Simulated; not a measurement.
**AlClHN···H₂: density, localisation and related maps**

The calculation's input:

```
crystal:
  periodic: [false, false, false]
  atoms:
    - {symbol: Al, position_ang: [-0.134567, 0.426331, 0.481145]}
    - {symbol: H, position_ang: [1.531990, -0.437335, -0.467372]}
    - {symbol: N, position_ang: [-1.232275, -0.395697, -0.469650]}
    - {symbol: H, position_ang: [0.900214, -0.724951, -0.806492]}
    - {symbol: Cl, position_ang: [1.175825, 1.483197, 1.701509]}
    - {symbol: H, position_ang: [-2.241287, -0.351445, -0.439140]}
basis:
  gaussian: {orbitals: def2-TZVPP}
hamiltonian: {xc: pbe0, dispersion: d4}
output: {orbitals: {seedname: orbitals}}
```

Run with:

```sh
dft run in.yaml --threads 2 --pin off --events-out ev --progress --plain --max-ram 4352MiB
```

The product side of a reaction path; geometry: PBE0-D4/def2-TZVP.

Level of theory: RKS PBE0-D4/def2-TZVPP.

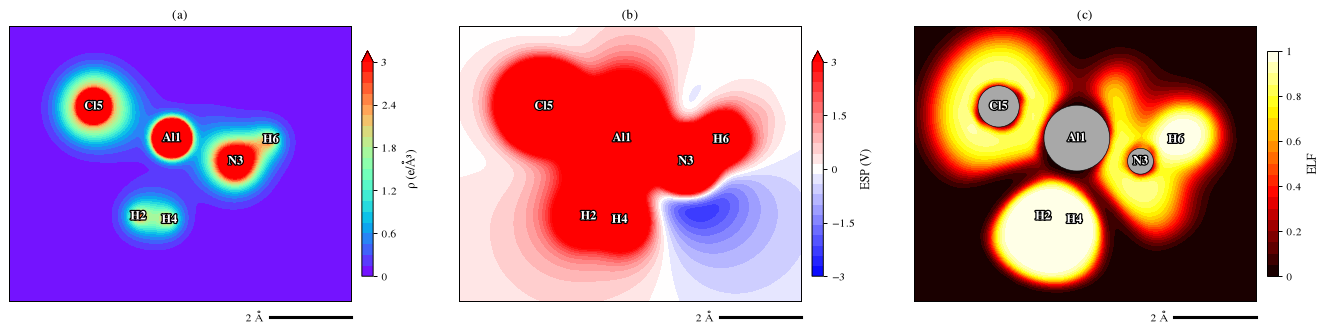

Figure 1. (a) total electron density; (b) molecular electrostatic potential; (c) electron localisation function on the molecular plane. Grey discs cover the atomic cores in the ELF map.

What do the fields say about this system?

Answer. The plane passes through Al, H, N and Cl nuclei.
Al1···H4 (2.01 Å): the density falls to about 0.18 e/Å³ on the way; the ELF climbs to about 1 towards the hydrogen.
Al–N (1.67 Å): the density is about 0.99 e/Å³ at the midpoint; the ELF peaks at about 0.80 in the valence shell of N, 0.6 Å from its nucleus, and is about 0.50 at the midpoint.
Al–Cl (2.08 Å): the density is about 0.76 e/Å³ at the midpoint; the ELF peaks at about 0.85 in the valence shell of Cl, 0.9 Å from its nucleus, and is about 0.80 at the midpoint.
H–H (0.77 Å): the density is about 1.7 e/Å³ at the midpoint; the ELF is about 1 at the midpoint.
N–H (1.01 Å): ρ at the midpoint is about 2.9 e/Å³; the ELF climbs to about 1 towards the hydrogen: an ordinary covalent bond to hydrogen.
The ELF also peaks beside N3 and Cl5, away from the bonds: lone-pair regions.
Outside the dense part of the complex the potential is most negative (−2.4 V) near N3.

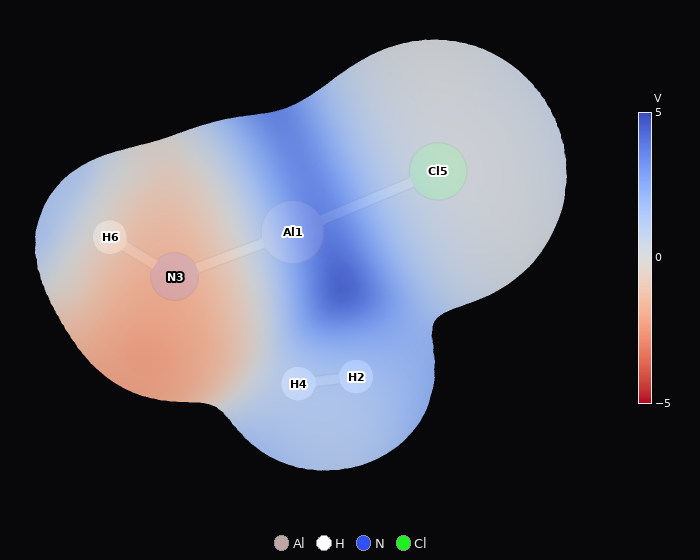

Figure 2. The molecular electrostatic potential painted on the density surface at 0.004 e/bohr³, seen across its widest extent; red is negative and blue positive.

Describe the electrostatic potential map.

Answer. The most negative region (about −2.2 V, or −51 kcal/mol for a unit charge) lies over N3, the most positive (about +4.2 V, or +97 kcal/mol for a unit charge) over Al1. N3 is a likely acceptor of a hydrogen bond.

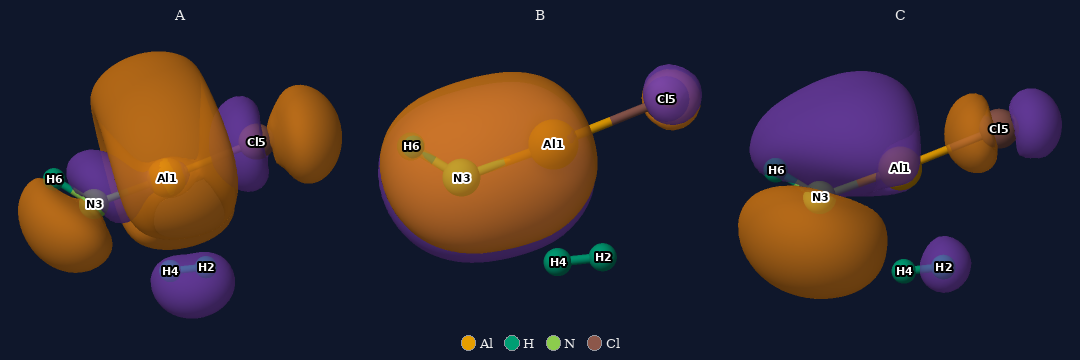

Figure 3. Three frontier orbitals at ±0.06 Å⁻³ᐟ² (orange and purple are the two phases), in no order.

Order the three orbitals by energy and name them.

Answer. C is the HOMO−1 (−6.98 eV). It lies mainly on N3 (about 70 %) and Al1 (about 20 %); it is symmetric in the molecular plane (an in-plane orbital: σ, lone-pair or in-plane π type). B is the HOMO (−6.56 eV). It lies mainly on N3 (about 70 %) and Al1 (about 25 %); it changes sign across the molecular plane (π type); π-bonding across Al1–N3. A is the LUMO (−1.55 eV). Its weight (Hirshfeld) is mainly on Al1 (about 60 %), Cl5 (about 20 %) and N3 (about 15 %); it is symmetric in the molecular plane (an in-plane orbital: σ, lone-pair or in-plane π type).

What is the HOMO–LUMO gap?

Answer. 5.01 eV between the orbital energies.

The PBE0-D4/def2-TZVPP run behind this (6 atoms in its input) took 1.8 s (wall time) on 2 threads (processor not recorded). The program was a development build.
